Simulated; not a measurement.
Atomic calculation, with input and output: P⁺

P⁺ (Z = 15, 14 electrons) in the configuration [Ne] 3s1 3p2 4s1 (high spin). Computed at this level: non-relativistic Kohn-Sham, Wu-Cohen GGA, spin-polarised, spherical densities, point nucleus (the in-house radial solver).

### Input
```
Z 15
configuration [Ne] 3s1 3p2 4s1 3d0 4p0 5s0 4f0
relativity non-relativistic
functional wc,pbe
spin polarised
nucleus point
```

Energies in input and log are in hartree, lengths in bohr.

### The program's output
```
1s      1   1.0000         -76.98483577
2s      1   1.0000          -7.00995029
2p      1   3.0000          -5.23925937
3s      1   1.0000          -1.08778536
3p      1   2.0000          -0.73416476
4s      1   1.0000          -0.26956312
3d      1   0.0000          -0.28645064
4p      1   0.0000          -0.19246199
5s      1   0.0000          -0.09512415
4f      1   0.0000          -0.05687618
1s      2   1.0000         -76.96490513
2s      2   1.0000          -6.98444602
2p      2   3.0000          -5.21005487
3s      2   0.0000          -0.85295499
3p      2   0.0000          -0.47379385
4s      2   0.0000          -0.11350442
3d      2   0.0000          -0.05777550
4p      2   0.0000          -0.08542009
5s      2   0.0000          -0.05082614
4f      2   0.0000          -0.03128212
Etot -339.85461832171984
Ekin 339.4457573722028
Encl -801.4446112138207
Eh 144.44819974230364
Exc -22.303964222405547
err 1.3454152509000222e-09
it 14
```

### Orbitals

| orbital | occupation | energy (eV) | ⟨r⟩ (bohr) | outer maximum (bohr) |
| --- | --- | --- | --- | --- |
| 1s up | 1 | −2094.9 | 0.1041 | 0.0681 |
| 1s down | 1 | −2094.3 | 0.1040 | 0.0681 |
| 2s up | 1 | −190.750 | 0.5221 | 0.421 |
| 2s down | 1 | −190.056 | 0.5210 | 0.421 |
| 2p up | 3 | −142.568 | 0.4856 | 0.354 |
| 2p down | 3 | −141.773 | 0.4840 | 0.354 |
| 3s up | 1 | −29.600 | 1.740 | 1.51 |
| 3p up | 2 | −19.978 | 1.964 | 1.66 |
| 3d up | 0 | −7.795 | 2.804 | 2.12 |
| 4s up | 1 | −7.335 | 4.567 | 4.21 |
| 4p up | 0 | −5.237 | 5.355 | 4.88 |

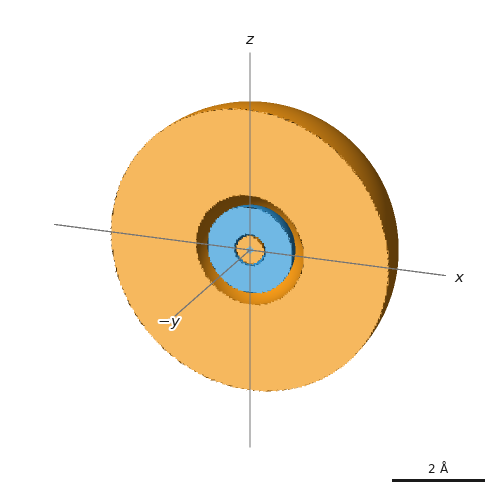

Fig. 1: The 4s orbital of up spin. The surface of constant |ψ| that holds about 85 % of the electron is drawn, orange where ψ is positive and blue where it is negative, with the half in front of the xz plane cut away and the cut face painted. The radial function comes from the spherical calculation and is multiplied by a real spherical harmonic; the overall sign is chosen so that the largest lobe of P(r) is positive. It has no angular node and 3 radial nodes, at r = 0.139, 0.636 and 2.09 bohr; only the outer 2 can be made out at this scale. The outermost maximum of P² lies at 4.21 bohr, ⟨r⟩ = 4.57 bohr, 90 % of the charge lies within 6.56 bohr, and the eigenvalue is −7.34 eV, with 1 electron in the shell for this spin.

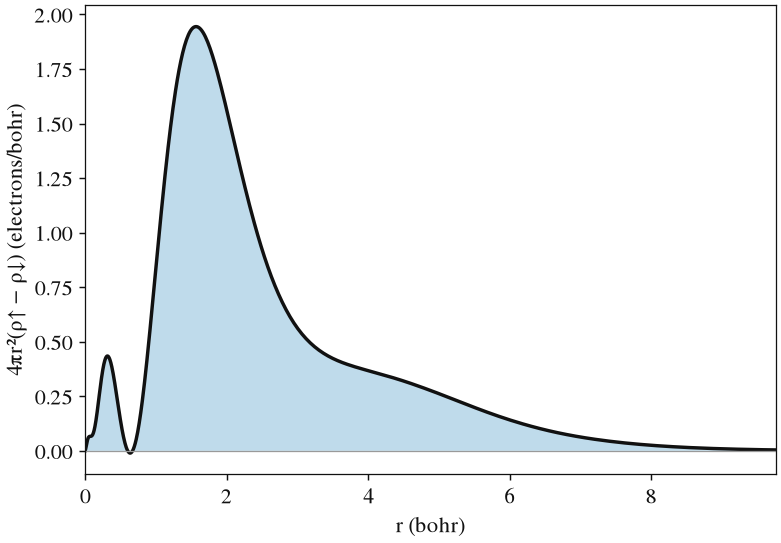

Fig. 2: The radial spin density. The curve integrates to 4 unpaired electrons, held by 3s (+1), 3p (+2) and 4s (+1). Its largest value, 1.94 electrons/bohr, lies near r = 1.6 bohr. Regions of the opposite sign are negligible. At the nucleus the spin density is 9.32 bohr⁻³.

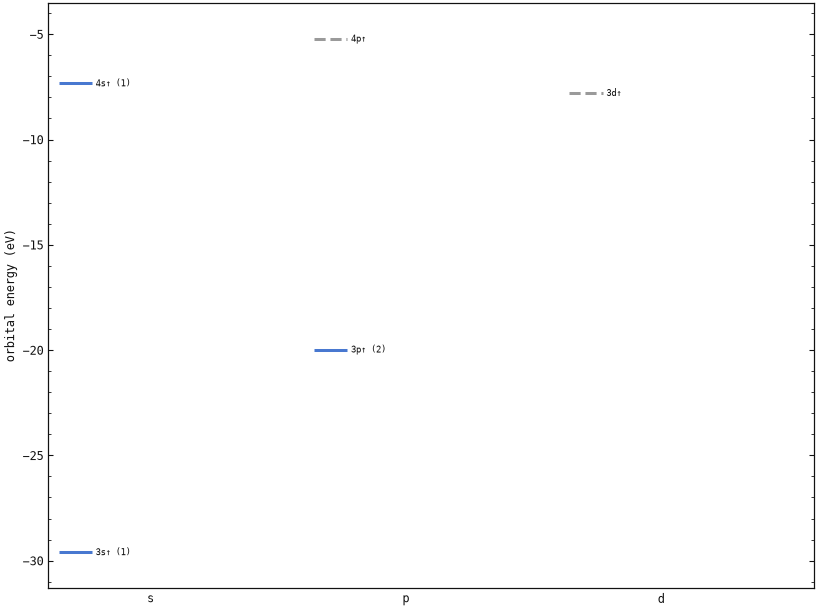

Fig. 3: The outer levels are drawn by angular momentum (occupations in brackets, up spins at the left of each column and down spins at the right, empty levels dashed). The highest occupied level is 4s up at −7.34 eV. From the top down the occupied levels run 4s up (−7.34 eV), 3p up (−20.0 eV), 3s up (−29.6 eV). The lowest empty level drawn is 3d up at −7.79 eV, below the highest occupied one, so this filling isn't the aufbau one. The order isn't aufbau: the empty 3d up level lies under the highest occupied one.

### Results in brief

- outcome: converged
- total energy: −339.854618 hartree
- kinetic energy: 339.445757 hartree
- electron–nucleus energy: −801.444611 hartree
- Hartree energy: 144.448200 hartree
- exchange–correlation energy: −22.303964 hartree
- radius at density 0.001 e/bohr³: 4.79 bohr
- SCF iterations: 14
- hardware: 1 CPU thread, shared host

Run time: the run behind this took 0.13 s on one thread (processor not recorded).
